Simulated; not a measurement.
# NbRu2: a trial structure relaxed

Where does NbRu2 go from the start given, TbCd2 type (P6/mmm, No. 191)?

Method: DFT PBE, scalar-relativistic, plane waves, PAW.

## Step 1: Starting point

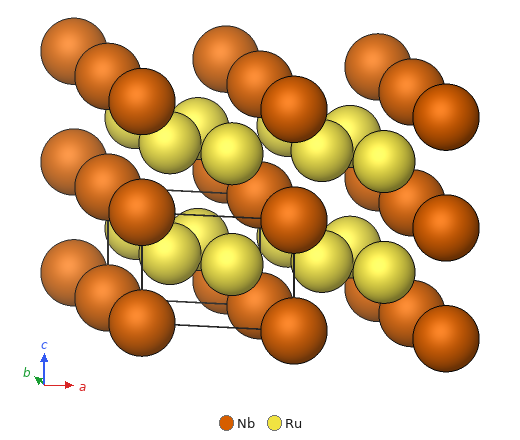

The starting structure, seen slightly off an axis (niobium orange, ruthenium yellow). 2×2×2 cells are drawn. Atoms on the faces are drawn again on the opposite ones.

As a file:

```cif
data_structure
_symmetry_space_group_name_H-M 'P6/mmm'
_symmetry_Int_Tables_number 191
_cell_length_a 3.9899
_cell_length_b 3.9899
_cell_length_c 2.8064
_cell_angle_alpha 90.000
_cell_angle_beta 90.000
_cell_angle_gamma 120.000
_cell_volume 38.69
loop_
_atom_site_label
_atom_site_type_symbol
_atom_site_symmetry_multiplicity
_atom_site_Wyckoff_symbol
_atom_site_fract_x
_atom_site_fract_y
_atom_site_fract_z
_atom_site_occupancy
Nb1 Nb 1 a 0.00000 0.00000 0.00000 1
Ru1 Ru 2 d 0.33333 0.66667 0.50000 1
```

## Step 2: Quick check of gap, pressure and forces

Contents of input.yaml:

```yaml
crystal:
  lattice:
    - [3.9899472088, 0.0, 0.0]
    - [-1.9949736045, 3.4553956426, 0.0]
    - [0.0, 0.0, 2.806386028]
  atoms:
    - { symbol: Nb, position: [0.0, 0.0, 0.0] }
    - { symbol: Ru, position: [0.3333333333, 0.6666666667, 0.5] }
    - { symbol: Ru, position: [0.6666666667, 0.3333333333, 0.5] }
basis:
  ecutwfc: 420
kpoints:
  mp_grid: { grid: [6, 6, 6] }
hamiltonian:
  xc: pbe
scf:
  occupations: { method: gaussian, width: 0.1 }
  lower_state_search: "off"
output:
  forces: true
  stress: true
  eigenvalues: true
```

On the command line:

```bash
$ dft run input.yaml --threads 1 --pin off --max-ram 2560MiB --backend cpu --events-out ev --progress --plain --runs-dir out
```

The log of the run, cut to the lines that bear on the results:

```text
[...]
SCF converged after 7 iterations
Free energy (F): -16307.848807 eV
[...]
E sigma→0 (E₀):  -16307.841130 eV
Entropy (-TS):   -0.015353 eV (-5.118 meV/atom)
Fermi energy:    25.579039 eV
[...]
--- Forces (eV/Å), atoms counted from 1 ---
  atom   1  Nb    -0.00000000    -0.00000000     0.00000000
  atom   2  Ru    -0.00000000    -0.00000000     0.00000000
  atom   3  Ru     0.00000000     0.00000000     0.00000000
[...]
--- Stress (GPa, compression-positive) ---
       89.022676      -0.000000      -0.000000
       -0.000000      89.022676       0.000000
       -0.000000       0.000000      43.710555
  P = ⅓ Tr σ = 73.9186 GPa (739.186 kbar)
--- Band table (eV; the first three rows and the last of 28) ---
  k-point 0: bands = ["-47.6026", "-47.0946", "-28.8812", "-18.2679", "-18.2679", "-17.2844", "-16.9037", "-16.8651", "-16.8651", "-5.0527", "-5.0527", "-4.5446", "17.7586", "18.9423", "22.3853", "22.3853", "22.4978", "22.4978", "22.8798", "23.0508", "23.0508", "24.5642", "24.5642", [...]
[...]
```

Wall time 4.6 s (1 thread of Intel Xeon at 2.50GHz (Skylake/Cascade Lake), shared host); peak memory 0.34 GiB.

The probe gives pressure 73.9 GPa, largest force 0.00 eV/Å, gap on this mesh none (metal). With stress or forces this large, a rough relaxation on a coarse mesh goes ahead of the careful one.

## Step 3: A loose first relaxation

Changes to input.yaml since step 2:

```diff
@@ -22 +22,6 @@
   eigenvalues: true
+relax:
+  adjacent_minimum: "off"
+  f_tol: 0.04
+  max_steps: 70
+  cell: { stress_tol: 0.4 }
```

On the command line:

```bash
$ dft run input.yaml --threads 1 --pin off --max-ram 2560MiB --backend cpu --events-out ev --progress --plain --runs-dir out
```

The log of the run:

```text
Warning: RAYON_NUM_THREADS=1 ignored (pool sized by the plan → 1); use --threads N
Engine: dft, x86_64-unknown-linux-gnu
Pseudopotentials: kind: paw
Pseudopotential: Nb, paw, valence charge 13, recommended cutoff 420 eV (normal), Nb.paw
Pseudopotential: Ru, paw, valence charge 16, recommended cutoff 420 eV (normal), Ru.paw
Functional definition: PBE
  parameter kappa = 0.804
  parameter beta = 0.06672455060314922
  exchange = pbe_x(kappa = kappa, mu = beta*pi^2/3)
  correlation = pbe_c(beta = beta)
Crystal: 3 atoms, lattice volume = 38.691 Å³
Basis set: ecut = 420 eV, 777 PW (Γ), exchange–correlation on 54×54×40 points (8 copies of the dense FFT grid, shifted against one another)
Bands: 27, of which v1, the nominal top of the filled ones, is band 23 counted from 1 (22 counted from 0)
Symmetry: 24 space group operations
Space group: P6/mmm (ITA 191), of the structure as read, at distance tolerance 3.4e-5 Å
k-points: 28 of 216
Non-local potential: Nb, projectors of the file, l = 0: 3, l = 1: 2, l = 2: 2, l = 3: 1
Non-local potential: Ru, projectors of the file, l = 0: 3, l = 1: 2, l = 2: 2, l = 3: 1
PAW form: soft (Blöchl's): semilocal exchange-correlation on the pseudo side does not see the compensation charge
PAW one-centre angular grid: Nb, 590 points (default); XC on 64 Gauss nodes
PAW one-centre angular grid: Ru, 590 points (default); XC on 64 Gauss nodes
Initial density: superposition of atomic densities (neutral atoms: chi_scale 0, normalization atom), corrected by the library's trained network
Initial wavefunctions: pseudopotential atomic-orbital guess
Functional: x = pbe(κ = 0.804, μ = 0.2195149727645171), c = pbe(β = 0.06672455060314922)
SCF iter   1: F=—  HF=-16307.873068 eV  |F-HF|=—  |Δ(HF+E_count)|=         —  Δρ=1.94e-2  dr2=1.55e-1  ethr=1.77e-3  ⟨swp⟩=5.1  Hψ=3026  notcnv=0
preconditioner: auto → none  [metal: Δε(μ)=0.012 eV  Ē_g=5.476 eV  σ=0.100 eV  W_gap=0.07  n_scr=8 (ndim 8)  ℏωp=27.4 eV  f_vac=0.000  D(μ)=2.93/eV (n_scr^D=32)  sad-step TF]
SCF iter   2: F=—  HF=-16307.857391 eV  |F-HF|=—  |Δ(HF+E_count)|=   1.57e-2  Δρ=1.13e-2  dr2=6.75e-2  ethr=3.43e-4  ⟨swp⟩=1.0  Hψ=980  notcnv=0
SCF iter   3: F=—  HF=-16307.849052 eV  |F-HF|=—  |Δ(HF+E_count)|=   8.34e-3  Δρ=1.59e-3  dr2=8.48e-4  ethr=1.50e-4  ⟨swp⟩=2.0  Hψ=866  notcnv=0
SCF iter   4: F=—  HF=-16307.848830 eV  |F-HF|=—  |Δ(HF+E_count)|=   2.21e-4  Δρ=6.29e-4  dr2=1.34e-4  ethr=1.89e-6  ⟨swp⟩=2.0  Hψ=1383  notcnv=0
SCF iter   5: F=—  HF=-16307.848783 eV  |F-HF|=—  |Δ(HF+E_count)|=   4.75e-5  Δρ=9.64e-5  dr2=9.58e-7  ethr=2.97e-7  ⟨swp⟩=2.0  Hψ=1238  notcnv=0
SCF iter   6: F=—  HF=-16307.848807 eV  |F-HF|=—  |Δ(HF+E_count)|=   2.44e-5  Δρ=1.91e-5  dr2=9.56e-8  ethr=2.22e-10  ⟨swp⟩=6.1  Hψ=3322  notcnv=0
SCF iter   7: F=-16307.848807 eV  HF=-16307.848807 eV  |F-HF|=1.08e-9  |Δ(HF+E_count)|=   2.39e-8  Δρ=5.08e-6  dr2=4.73e-9  ethr=2.13e-10  ⟨swp⟩=2.1  Hψ=2713  notcnv=0
SCF 1 converged in 7 iterations: F = -16307.848807 eV  dr2 = 4.73e-9
relax step   1: F+E_penalty+E_count = -16307.84880689 eV  Δ(F+E_penalty+E_count) = +0.000e0 eV  max|allowed force component| = 2.776e-17 eV/Å  Δτ_max = 0.0000 Å  P = +73.919 GPa  Ω = 38.691 Å³  (7 SCF iters, dr2 threshold 1.00e-7 eV, accepted)
Crystal: 3 atoms, lattice volume = 43.735 Å³
Basis set: ecut = 420 eV, 831 PW (Γ), exchange–correlation on 54×54×40 points (8 copies of the dense FFT grid, shifted against one another)
Initial density: handed on by an earlier stage of this run
Initial wavefunctions: those handed on with the density
iter 1 solved again at ethr=1.51e-3 eV; its pass at ethr=3.10e-3 eV (dr2=6.77e-1 eV) is discarded
SCF iter   1: F=—  HF=-16309.417226 eV  |F-HF|=—  |Δ(HF+E_count)|=         —  Δρ=2.68e-2  dr2=6.82e-1  ethr=1.51e-3  ⟨swp⟩=1.0  Hψ=3816  notcnv=0
preconditioner: auto → none  [metal: Δε(μ)=0.018 eV  Ē_g=4.778 eV  σ=0.100 eV  W_gap=0.10  n_scr=8 (ndim 8)  ℏωp=25.7 eV  f_vac=0.000  D(μ)=3.79/eV (n_scr^D=44)]
SCF iter   2: F=—  HF=-16309.363348 eV  |F-HF|=—  |Δ(HF+E_count)|=   5.39e-2  Δρ=8.66e-3  dr2=6.69e-2  ethr=1.51e-3  ⟨swp⟩=1.9  Hψ=840  notcnv=0
SCF iter   3: F=—  HF=-16309.356544 eV  |F-HF|=—  |Δ(HF+E_count)|=   6.80e-3  Δρ=2.14e-3  dr2=3.08e-3  ethr=1.49e-4  ⟨swp⟩=1.8  Hψ=815  notcnv=0
SCF iter   4: F=—  HF=-16309.356292 eV  |F-HF|=—  |Δ(HF+E_count)|=   2.52e-4  Δρ=5.50e-4  dr2=4.10e-5  ethr=6.83e-6  ⟨swp⟩=2.0  Hψ=1194  notcnv=0
SCF iter   5: F=—  HF=-16309.356353 eV  |F-HF|=—  |Δ(HF+E_count)|=   6.05e-5  Δρ=1.00e-4  dr2=2.44e-6  ethr=9.10e-8  ⟨swp⟩=2.1  Hψ=1125  notcnv=0
SCF iter   6: F=-16309.356352 eV  HF=-16309.356352 eV  |F-HF|=1.08e-7  |Δ(HF+E_count)|=   2.30e-7  Δρ=2.64e-5  dr2=2.12e-7  ethr=6.67e-10  ⟨swp⟩=5.4  Hψ=3311  notcnv=0
SCF 2 converged in 6 iterations: F = -16309.356352 eV  dr2 = 2.12e-7
relax step   2: F+E_penalty+E_count = -16309.35635236 eV  Δ(F+E_penalty+E_count) = -1.508e0 eV  max|allowed force component| = 4.163e-17 eV/Å  Δτ_max = 0.0000 Å  P = +20.022 GPa  Ω = 43.735 Å³  energy of the carried Pulay correction = -2.664e-3 eV  (6 SCF iters, dr2 threshold 3.00e-7 eV, accepted)
Crystal: 3 atoms, lattice volume = 45.458 Å³
Basis set: ecut = 420 eV, 903 PW (Γ), exchange–correlation on 54×54×40 points (8 copies of the dense FFT grid, shifted against one another)
iter 1 solved again at ethr=2.16e-5 eV; its pass at ethr=3.10e-3 eV (dr2=9.71e-3 eV) is discarded
SCF iter   1: F=—  HF=-16309.621589 eV  |F-HF|=—  |Δ(HF+E_count)|=         —  Δρ=6.47e-3  dr2=1.10e-2  ethr=2.16e-5  ⟨swp⟩=2.0  Hψ=4359  notcnv=0
preconditioner: auto → none  [insulator: Δε(μ)=0.144 eV  Ē_g=4.435 eV  σ=0.100 eV  W_gap=0.52  n_scr=8 (ndim 8)  ℏωp=25.2 eV  f_vac=0.000  D(μ)=2.75/eV (n_scr^D=26)  ε∞_Penn≈33.4]
SCF iter   2: F=—  HF=-16309.619768 eV  |F-HF|=—  |Δ(HF+E_count)|=   1.82e-3  Δρ=2.59e-3  dr2=1.10e-3  ethr=2.16e-5  ⟨swp⟩=2.2  Hψ=1142  notcnv=0
SCF iter   3: F=—  HF=-16309.619867 eV  |F-HF|=—  |Δ(HF+E_count)|=   9.86e-5  Δρ=6.10e-4  dr2=5.50e-5  ethr=2.45e-6  ⟨swp⟩=1.1  Hψ=761  notcnv=0
SCF iter   4: F=—  HF=-16309.619972 eV  |F-HF|=—  |Δ(HF+E_count)|=   1.05e-4  Δρ=7.67e-5  dr2=2.34e-6  ethr=1.22e-7  ⟨swp⟩=2.1  Hψ=1030  notcnv=0
iter 5 did not close the SCF: its close was put off for the readings that it lacked (scf_convergence_deferred on its scf_iter line)
SCF iter   5: F=-16309.619972 eV  HF=-16309.619972 eV  |F-HF|=1.76e-8  |Δ(HF+E_count)|=   4.16e-7  Δρ=1.60e-5  dr2=4.71e-8  ethr=5.21e-9  ⟨swp⟩=2.0  Hψ=1323  notcnv=0
SCF iter   6: F=-16309.619972 eV  HF=-16309.619972 eV  |F-HF|=5.82e-10  |Δ(HF+E_count)|=   3.52e-9  Δρ=3.32e-6  dr2=9.14e-10  ethr=1.05e-10  ⟨swp⟩=1.6  Hψ=2330  notcnv=0
SCF 3 converged in 6 iterations: F = -16309.619972 eV  dr2 = 9.14e-10
relax step   3: F+E_penalty+E_count = -16309.61997165 eV  Δ(F+E_penalty+E_count) = -2.636e-1 eV  max|allowed force component| = 9.252e-18 eV/Å  Δτ_max = 0.0000 Å  P = +5.073 GPa  Ω = 45.458 Å³  energy of the carried Pulay correction = -3.660e-3 eV  (6 SCF iters, dr2 threshold 3.00e-7 eV, accepted)
[... 12 lines left out ...]
relax step   4: F+E_penalty+E_count = -16309.63826025 eV  Δ(F+E_penalty+E_count) = -1.829e-2 eV  max|allowed force component| = 2.891e-18 eV/Å  Δτ_max = 0.0000 Å  P = -0.479 GPa  Ω = 46.325 Å³  energy of the carried Pulay correction = -4.105e-3 eV  (6 SCF iters, dr2 threshold 3.00e-7 eV, accepted)
[... 12 lines left out ...]
relax step   5: F+E_penalty+E_count = -16309.63846806 eV  Δ(F+E_penalty+E_count) = -2.078e-4 eV  max|allowed force component| = 5.281e-17 eV/Å  Δτ_max = 0.0000 Å  P = +0.014 GPa  Ω = 46.227 Å³  energy of the carried Pulay correction = -4.064e-3 eV  (6 SCF iters, dr2 threshold 3.00e-7 eV, accepted)
[... 12 lines left out ...]
relax step   6: F+E_penalty+E_count = -16309.64642639 eV  Δ(F+E_penalty+E_count) = -7.958e-3 eV  max|allowed force component| = 5.127e-17 eV/Å  Δτ_max = 0.0000 Å  P = +0.360 GPa  Ω = 46.227 Å³  stress off target by 4.89e-1 GPa  SCF on the basis re-selected at this cell (its energy is not comparable with the rows above)  (6 SCF iters)
[... 14 lines left out ...]
relax step   7: F+E_penalty+E_count = -16309.64651385 eV  Δ(F+E_penalty+E_count) = -8.746e-5 eV  max|allowed force component| = 2.429e-17 eV/Å  Δτ_max = 0.0000 Å  P = +0.019 GPa  Ω = 46.284 Å³  energy of the carried Pulay correction = -2.382e-5 eV  (6 SCF iters, dr2 threshold 3.00e-7 eV, accepted)
iter 1 solved again at ethr=2.47e-8 eV; its pass at ethr=3.10e-3 eV (dr2=1.11e-5 eV) is discarded
SCF iter   1: F=—  HF=-16309.646493 eV  |F-HF|=—  |Δ(HF+E_count)|=         —  Δρ=2.41e-6  dr2=4.65e-10  ethr=2.47e-8  ⟨swp⟩=3.2  Hψ=4995  notcnv=0
eigensolver tolerance schedule: the retry pair's looser diagonalisation over-reported the residual by 23857.20 of it (diagonalisation noise at 0.23 of the residual, at the tolerance the schedule requests for it); recorded, not acted on — ethr = c·dr2/N_el stays at c = 1.0e-1
preconditioner: auto → none  [metal: Δε(μ)=0.025 eV  Ē_g=4.325 eV  σ=0.100 eV  W_gap=0.14  n_scr=8 (ndim 8)  ℏωp=25.0 eV  f_vac=0.000  D(μ)=2.52/eV (n_scr^D=26)]
SCF iter   2: F=—  HF=-16309.646529 eV  |F-HF|=—  |Δ(HF+E_count)|=   3.62e-5  Δρ=1.29e-6  dr2=1.69e-10  ethr=1.03e-12  ⟨swp⟩=3.0  Hψ=2036  notcnv=0
iter 3 did not close the SCF: its close was put off for the readings that it lacked (scf_convergence_deferred on its scf_iter line)
SCF iter   3: F=-16309.646529 eV  HF=-16309.646529 eV  |F-HF|=1.46e-11  |Δ(HF+E_count)|=  4.55e-11  Δρ=5.25e-7  dr2=1.86e-11  ethr=1.00e-12  ⟨swp⟩=1.5  Hψ=861  notcnv=0
iter 4 did not close the SCF: its close was put off for the readings that it lacked (scf_convergence_deferred on its scf_iter line)
SCF iter   4: F=-16309.646529 eV  HF=-16309.646529 eV  |F-HF|=3.64e-12  |Δ(HF+E_count)|=  1.82e-11  Δρ=6.47e-8  dr2=1.08e-12  ethr=1.00e-12  ⟨swp⟩=1.0  Hψ=756  notcnv=0
iter 5 did not close the SCF: its close was put off for the readings that it lacked (scf_convergence_deferred on its scf_iter line)
SCF iter   5: F=-16309.646529 eV  HF=-16309.646529 eV  |F-HF|=1.82e-12  |Δ(HF+E_count)|=  1.82e-12  Δρ=2.11e-8  dr2=1.05e-13  ethr=1.00e-12  ⟨swp⟩=1.0  Hψ=756  notcnv=0
iter 6 did not close the SCF: its close was put off for the readings that it lacked (scf_convergence_deferred on its scf_iter line)
SCF iter   6: F=-16309.646529 eV  HF=-16309.646529 eV  |F-HF|=5.46e-12  |Δ(HF+E_count)|=    0.00e0  Δρ=6.93e-9  dr2=9.34e-15  ethr=1.00e-12  ⟨swp⟩=1.0  Hψ=756  notcnv=0
SCF iter   7: F=-16309.646529 eV  HF=-16309.646529 eV  |F-HF|=3.64e-12  |Δ(HF+E_count)|=  1.82e-12  Δρ=1.66e-9  dr2=3.93e-16  ethr=1.00e-12  ⟨swp⟩=1.0  Hψ=1624  notcnv=0
SCF 8 converged in 7 iterations: F = -16309.646529 eV  dr2 = 3.93e-16
relax step   8: F+E_penalty+E_count = -16309.64652891 eV  Δ(F+E_penalty+E_count) = -1.506e-5 eV  max|allowed force component| = 2.641e-17 eV/Å  Δτ_max = 0.0000 Å  P = +0.018 GPa  Ω = 46.284 Å³  stress off target by 2.60e-2 GPa  SCF on the basis re-selected at this cell (its energy is not comparable with the rows above)  (7 SCF iters)
basis re-selected at this cell: Δ(F+E_penalty+E_count) = -1.506e-5 eV, ΔP = -0.001 GPa vs the last step (what re-selecting the basis moved, of the pressure what is left beyond the Pulay correction that the steps carried, after the strain that the cell walked since its last selection, with what the two solves' SCF thresholds leave and, on support functions, any second-order correction that the steps lacked; it is no measure of the basis error at this ecutwfc). This SCF's stress stands 2.60e-2 GPa from its target on what of the cell is left free (relax.cell.stress_tol is 4.00e-1 GPa) and its largest allowed force component is 2.64e-17 eV/Å (relax.f_tol is 4.00e-2 eV/Å): within both
SCF converged after 7 iterations
Free energy (F): -16309.646529 eV
Harris-Foulkes:  -16309.646529 eV  (|F-HF|=3.64e-12)
Internal energy: -16309.633918 eV  (E = F + TS)
E sigma→0 (E₀):  -16309.640224 eV
Entropy (-TS):   -0.012611 eV (-4.204 meV/atom)
Fermi energy:    20.771098 eV
--- Per-component energies (eV) ---
  E_band       = -223.645786
  E_kinetic    = 1423.821994
  E_local      = -3482.768947  (includes V_loc(G=0)·N_el)
  E_nonlocal   = 806.031567
  E_hartree    = 1136.122858
  E_xc         = -556.625393
  E_vxc        = -691.336029  (∫ρ·V_xc dr)
  E_paw        = -9995.151761  (= ΣΔE_a)
  E_vpaw       = -551.639773  (= ΣTr[D̂ρ^β])
  E_aug_tail   = -0.000314  (compensation charges beyond the density's cutoff)
  E_ewald      = -5641.063922
  E_smearing   = -0.012611  (= −TS)
  E_closure    = 0.000000  (closes the sum)
  Σ components = -16309.646529   (vs F -16309.646529, Δ=0.00e0)
--- Forces (eV/Å), atoms counted from 1 ---
  atom   1  Nb     0.00000000    -0.00000000     0.00000000
  atom   2  Ru    -0.00000000     0.00000000    -0.00000000
  atom   3  Ru     0.00000000    -0.00000000     0.00000000
  max |Σ_I F_I| component: 2.31e-18 eV/Å
--- Stress (GPa, compression-positive) ---
        0.026038       0.000000      -0.000000
        0.000000       0.026038       0.000000
       -0.000000       0.000000       0.001345
  P = ⅓ Tr σ = 0.0178 GPa (0.178 kbar)
--- Band table (eV; the first three rows and the last of 28) ---
  k-point 0: bands = ["-52.0463", "-51.8590", "-34.1252", "-22.3500", "-22.3500", "-21.7419", "-21.6959", "-21.6959", "-21.5912", "-10.2040", "-10.2040", "-9.6395", "13.5555", "15.7202", "18.0024", "18.0024", "18.0620", "18.0620", "18.0820", "19.4253", "19.4253", "19.8018", "20.1478", "20.1478", "20.5113", "20.5113", "24.4802"]
  k-point 1: bands = ["-52.0377", "-51.8511", "-34.0936", "-22.3392", "-22.3392", "-21.8353", "-21.6871", "-21.6871", "-21.6761", "-10.1745", "-10.1745", "-9.9243", "14.2393", "16.3609", "17.3397", "17.3397", "17.5751", "17.5751", "18.8039", "18.8039", "18.9832", "20.2183", "20.2183", "20.7249", "21.6727", "21.6727", "24.1470"]
  k-point 2: bands = ["-52.0205", "-51.8352", "-34.0296", "-22.3177", "-22.3177", "-22.0187", "-21.8434", "-21.6693", "-21.6693", "-10.4649", "-10.1148", "-10.1148", "15.7384", "16.1654", "16.1654", "16.7656", "16.7656", "17.6767", "18.8164", "18.8164", "19.6761", "19.6761", "21.2484", "23.1697", "23.3689", "23.3689", "23.8068"]
  k-point 27: bands = ["-51.9201", "-51.9201", "-33.9955", "-22.3940", "-22.0222", "-22.0222", "-21.9859", "-21.9859", "-21.5724", "-10.7044", "-10.0866", "-10.0866", "15.4279", "16.5948", "17.1464", "17.1464", "17.4560", "17.4560", "18.3146", "18.3146", "20.2447", "20.7970", "20.7970", "22.4547", "23.0117", "23.0117", "24.0056"]
--- Relaxed structure (6 steps of the walk, 6 accepted, 2 SCFs on fresh bases) ---
  F+E_penalty+E_count = -16309.64652891 eV   max|allowed force component| = 2.641e-17 eV/Å   (the final SCF, on the basis selected at the relaxed cell)
  cell:  # Å, volume = 46.2843 Å³
    - [4.363704642893169, 6.31432786259616e-11, 4.543949722808809e-34]
    - [-2.1818523215012684, 3.7790790753260146, -4.895425457134445e-34]
    - [3.1960515632851625e-34, -2.130701042190108e-34, 2.8066767170073974]
  atoms:
    - { symbol: Nb, position: [-2.98462201938831e-34, 6.812286117548671e-35, 0.0] }
    - { symbol: Ru, position: [0.33333333333333326, 0.6666666666666665, 0.5] }
    - { symbol: Ru, position: [0.6666666666666665, 0.3333333333333333, 0.5] }
```

It took 37 s on 1 thread of Intel Xeon at 2.50GHz (Skylake/Cascade Lake), shared host; peak memory 0.37 GiB.

Step by step:

```csv
step,energy from step 1 (eV/cell),largest force component (eV/Å),pressure (GPa),volume (Å³)
1,0.0000,0.0000,73.92,38.69
2,-1.5075,0.0000,20.02,43.74
3,-1.7712,0.0000,5.07,45.46
4,-1.7895,0.0000,-0.48,46.33
5,-1.7897,0.0000,0.01,46.23
6,-1.7976,0.0000,0.36,46.23
7,-1.7977,0.0000,0.02,46.28
8,-1.7977,0.0000,0.02,46.28
```

Step 1 is the start. Steps 6, 8 each repeat the geometry before them on a plane-wave basis chosen anew, so the energy can jump there without any move.

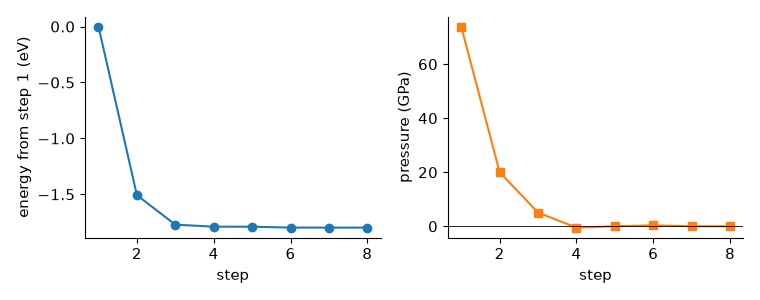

Energy and pressure along the relaxation.

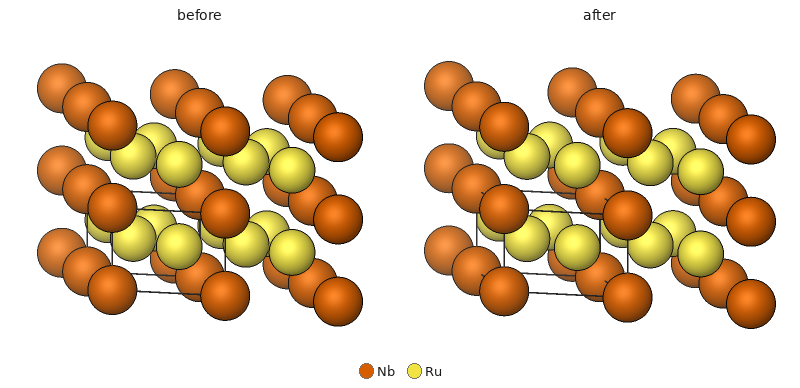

Before and after, at one scale.

|  | before | after | change |
| --- | --- | --- | --- |
| a (Å) | 3.990 | 4.364 | +9.4 % |
| b (Å) | 3.990 | 4.364 | +9.4 % |
| c (Å) | 2.806 | 2.807 | 0.0 % |
| volume (Å³/atom) | 12.90 | 15.43 | +19.6 % |
| shortest distance (Å) | 2.304 | 2.519 | +9.4 % |
| space group (0.01 Å) | P6/mmm | P6/mmm | same |

Forces and stress were held to the start's 24 operations: a distortion of lower symmetry was not tested.

(Part 1 of 2 ends here.)
